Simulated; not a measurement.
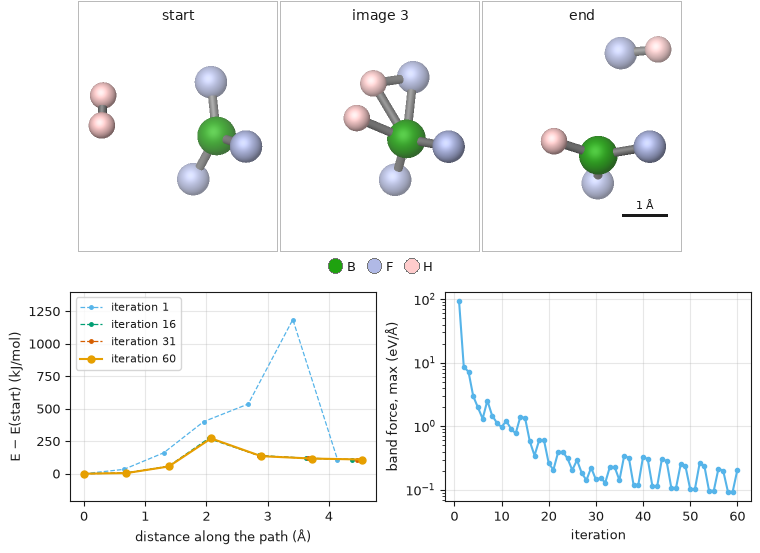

NEB run on BH₂F₃, made up at the start of BF₃ and H2. Images are numbered from 0 (start) to 6 (end). The plot follows the band through its iterations. The picture is a ball-and-stick view, seen at a tilt.

These are results of RHF/def2-SVP, not measurements. Run with 5 movable images; climbing image; force threshold 0.05 eV/Å; iteration limit 60; optimiser L-BFGS; starting path through a guess of the saddle point.

> How did the profile develop, and is the result final?

The result isn't final. The band hadn't converged when the run stopped after 60 iterations. The largest component of the band force went from 93 to 0.2 eV/Å. The barrier read from it is provisional, though the highest image hardly moved in the last two iterations. The first iteration put the highest image at 1186.8 kJ/mol. The highest point, image 3, lies 271.6 kJ/mol above the start and 162.4 kJ/mol above the end; the end is at +109.3 kJ/mol relative to the start.

Limits of the set-up: the start holds two separate molecules, 3.0 Å apart at their closest, whose relative position is a soft coordinate and is computed without a dispersion correction; Hartree-Fock leaves out electron correlation.

Cost: 2.9 min on 1 thread of Arm Neoverse V1, on a shared host, peak memory 0.11 GiB.
